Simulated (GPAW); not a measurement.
# H2 in line between two Ta chains: current against bias, fitted and tested on a withheld row

System: H2 in line between two Ta chains, 14 Ta and 2 H in the cell. Cell as run: a = 9.000, b = 9.000, c = 34.844 Å, angles 90.0, 90.0, 90.0°, 16 atoms. From the study “H2 in line between two Ta chains: transmission at several levels”.

Method: GPAW LCAO, PAW setups; Landauer transmission from Green's functions with principal layers (ASE), zero bias; GPAW LCAO, PAW setups; Landauer transmission from Green's functions with principal layers (ASE), zero bias (GPAW 26.7.0). Settings shared by all rows: DZP basis, PBE, grid spacing 0.2 Å, smearing width 0.1 eV, energies (-3, 3, 0.075) eV, broadening 0.0001 eV, 1×1×3 SCF mesh, 10 k-points along the leads, period 12 Å, temperature 500 K. The geometry was built from estimated bond lengths and not relaxed, so the numbers describe this model structure. The run had no spin polarisation, so a magnetic state, which chains and small molecules with open shells often have, wasn't tested. Spin-orbit coupling is left out, which matters for the heavy atoms here. The currents use the zero-bias T(E) throughout, which holds only while the bias is small against the distance to the nearest feature.

Current through one cell, from the zero-bias transmission. not self-consistent under bias; the bias window is split evenly.

Results; the value marked ? is withheld:

```tsv
bias (V)	current (μA)
0.1	17.0
0.2	33.9
0.5	83.4
1	?
1.5	238.8
2	313.5
```

**Question.** Choose a law, fit it, and give the withheld current (bias = 1 V).

**Law.** With a transmission fixed at zero bias and a window split evenly, the current is odd in the bias: the first term is the conductance and the next ones follow the change of the transmission across the window. In symbols, I = c1 V + c3 V³ + c5 V⁵, with current in μA.

**Fit.** Least squares on 5 rows gives c1 = 168.481, c3 = -5.6654 and c5 = 0.68322.

```tsv
bias (V)	computed	fit	computed − fit
0.1	17.0	16.84	0.16
0.2	33.9	33.65	0.25
0.5	83.4	83.55	-0.15
1.5	238.8	238.79	0.01
2	313.5	313.50	0.00
```

In this fit the linear term is a conductance of 2.17 G₀ (G₀ = 77.48 μS).

**Prediction.** At bias = 1 V the law predicts 163.50 μA. The computed value is 162.4 μA, 1.10 below the prediction (0.7 % of it). The row lies between fitted rows, so this is an interpolation. The miss is 7.4 times the rms residual of the fit, 0.15.

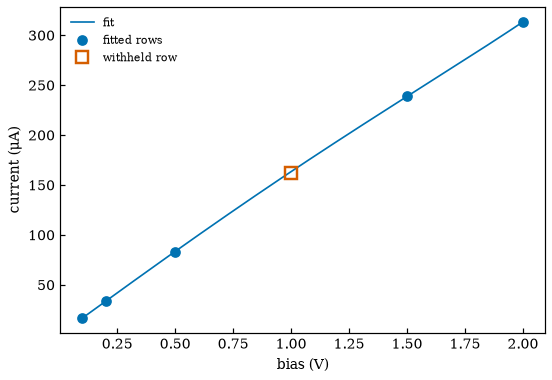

The rows, the fitted law and the withheld row.

The run (GPAW, transmission, PBE, LCAO, Ta7H, 16 atoms, k-mesh 1×1×3, basis dzp, transverse mesh 1×1) took 1.7 min on 1 thread of AMD EPYC 9R45 (Zen 5), shared host.

[Logs are printed without paths, hosts, clocks, repeated set-up lines and the standing remarks that a program may print on its own settings, such as how far it seeks lower states.]

[Hosts, paths, dates, database ids (printed as entryN), source tags and the programs' standing remarks are cut or masked in the printed files.]
